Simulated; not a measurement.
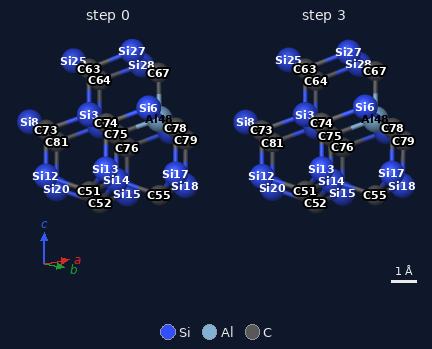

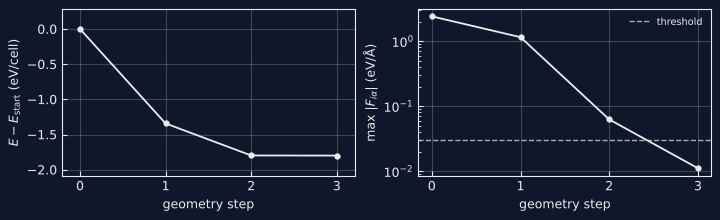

First and last geometry of a relaxation of a defect cell of composition Si47AlC48 (cell charge −1), with the history of the run. The picture is a ball-and-stick view of the atoms within 4.2 Å of the atom that moves most (axes of the cell of the calculation), seen from a free direction.

Theory: DFT, PBEsol, PAW, plane waves. Settings: plane-wave cutoff 420 eV; k-point mesh 1 × 1 × 1; mesh shifted by (0.25, 0.25, 0.25); no spin polarisation; atoms relaxed in a fixed cell; force threshold 0.03 eV/Å; at most 80 steps.

What do the curves and the structures tell?

It converged. The largest move is that of a C atom, 0.11 Å along [−3 −1 −2]. Largest moves by element: C 0.11 Å, Si 0.07 Å, Al 0.03 Å. The cell doesn't change. Near-neighbour distances that change, for instance: Al–C 1.872 → 1.971 Å, C–Si 1.969 → 1.892 Å, Al–C 1.909 → 1.983 Å, C–Si 1.908 → 1.844 Å. Among the angles between lasting bonds that change: C–Si–C 107.3° → 110.6°, Si–C–Si 108.1° → 111.4°, Si–C–Al 110.4° → 107.1°. After 3 geometry steps the energy has fallen by 1.800 eV per cell of the calculation. The largest force component goes from 2.4 to 0.011 eV/Å. The run took about 4 core-minutes on a shared host.

Limits of the set-up: the cell is charged, on a uniform background, and energies carry no finite-size correction.
